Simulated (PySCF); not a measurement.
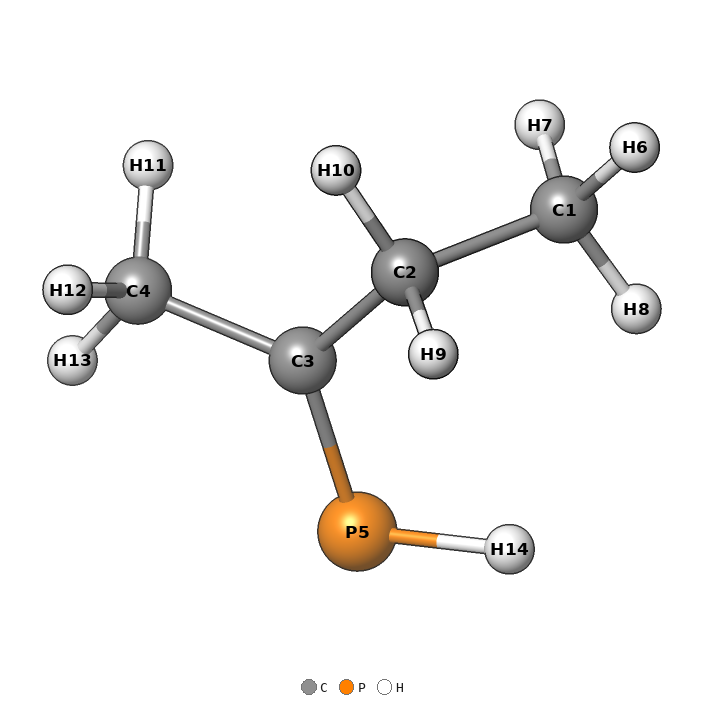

Geometry: a distorted geometry made from a computed GFN2-xTB structure, not a minimum. Method: B3LYP/pcJ-1 indirect spin-spin coupling, non-relativistic, gas phase (PySCF 2.14.0). Isotopes: 13C, 1H, 31P.

Give the spin–spin coupling constants of these pairs, with the number of bonds between them: C3/P5, P5/H14, C2/P5, C4/P5, C1/P5, P5/H9, P5/H11, P5/H13, P5/H12, P5/H10.

```tsv
pair	bonds apart	J (Hz)
C3, P5	1	−41.0
P5, H14	1	120.4
C2, P5	2	−17.7
C4, P5	2	47.5
C1, P5	3	5.8
P5, H9	3	13.8
P5, H11	3	27.3
P5, H13	3	14.6
P5, H12	3	25.9
P5, H10	3	3.6
```

The B3LYP/pcJ-1 indirect spin-spin coupling run behind this (14 atoms in its input) took 34 s of wall time on one thread of Arm Neoverse V1, with a peak memory of 0.95 GiB. The host was shared, so the time is rough.
